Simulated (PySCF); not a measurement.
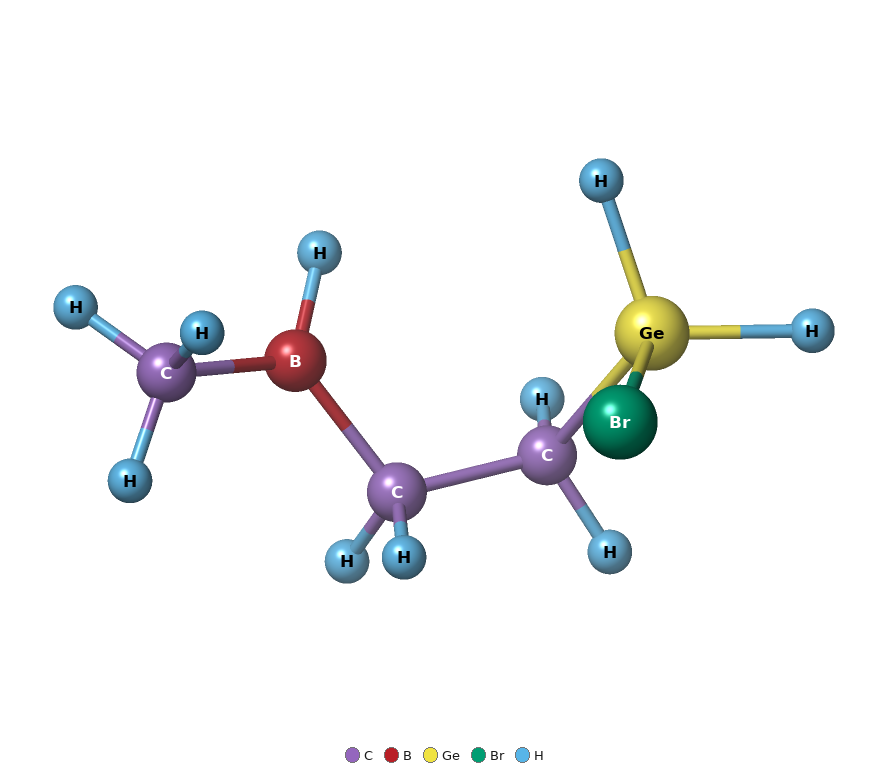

A ball-and-stick model of a molecule.

Computed geometry: GFN2-xTB optimisation. No frequency run is at hand to confirm it as a minimum.

Description:

It has 16 atoms: 3 carbon, 10 hydrogen, 1 boron, 1 bromine and 1 germanium (C₃H₁₀BBrGe). SMILES: `CBC[CH2][GeH2][Br]`. Among its groups: B–H bond. The point group is C1. Coordination: 3 C tetrahedral; 1 B trigonal planar; 1 Ge tetrahedral.

The parts below concern this one geometry. Atoms keep their numbers from picture to picture.

### Spin–spin coupling

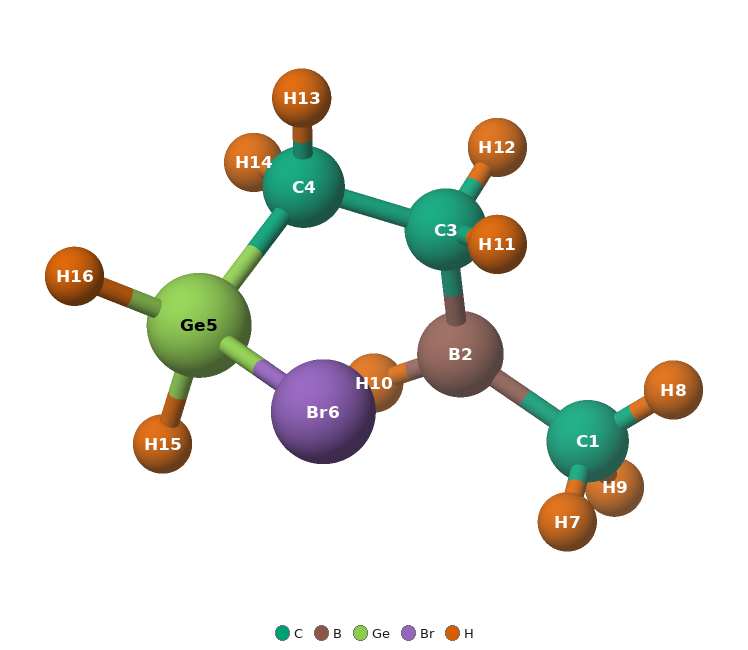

No frequency run is at hand to confirm it as a minimum. Level of theory: B3LYP/pcJ-1 (pcSseg-1 on Br) (pcSseg-1 on Ge) indirect spin-spin coupling, non-relativistic, gas phase (PySCF 2.14.0). Isotopes: 11B, 13C, 1H.

Give the spin–spin coupling constants of these pairs, with the number of bonds between them: C1/B2, B2/C3, B2/H7, B2/H14.

```tsv
pair	bonds apart	J (Hz)
C1, B2	1	49.6
B2, C3	1	48.8
B2, H7	2	−3.6
B2, H14	3	2.5
```

### Dipole moment

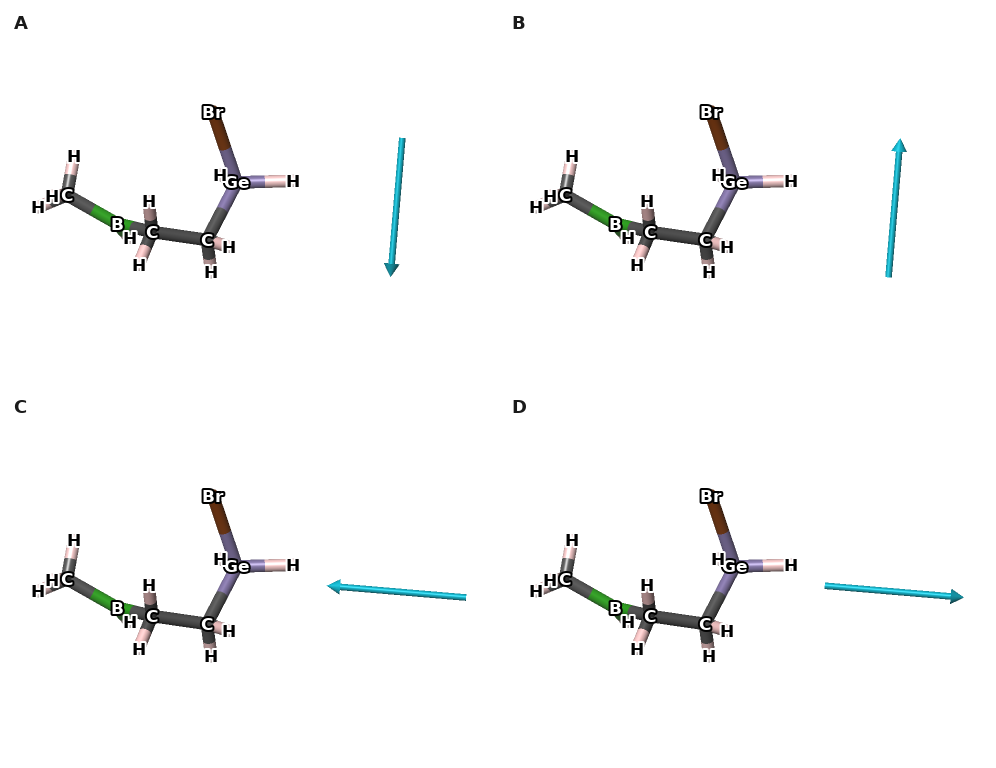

The same molecule four times, each with an arrow. No frequency run is at hand to confirm it as a minimum. Method: B3LYP/pcJ-1 (pcSseg-1 on Br) (pcSseg-1 on Ge), gas phase (PySCF 2.14.0).

> Which arrow points along the dipole moment, from the negative to the positive end?

A. The dipole moment is 2.16 D.

### Quadrupole coupling

No frequency run is at hand to confirm it as a minimum. Electric field gradients from the ground-state density, B3LYP/pcJ-1 (pcSseg-1 on Br) (pcSseg-1 on Ge) (PySCF 2.14.0), non-relativistic apart from any core potentials.

Give the largest field-gradient component, the quadrupole coupling constant and the asymmetry for 11B at B2 (Q = 40.59 mb), 73Ge at Ge5 (Q = −196 mb), 79Br at Br6 (Q = 313 mb), 2H at H7 (Q = 2.86 mb), 2H at H8 (Q = 2.86 mb).

```tsv
atom	V_zz (a.u.)	e²qQ/h (MHz)	η
B2	0.603	5.75	0.04
Ge5	2.022	−93.1	0.06
Br6	4.907	360.9	0.03
H7	0.305	0.205	0.01
H8	0.310	0.208	0.01
```

The geometry is semi-empirical. Around B, Br, Ge such bond lengths and angles can be off by a tenth of an ångström or more and by several degrees, and values that hang on the shape move with them.

Time and hardware: the PySCF run behind this (16 atoms in its input) took 3.9 min of wall time on one thread of Arm Neoverse N1, with a peak memory of 1.3 GiB. The host was shared, so the time is rough.
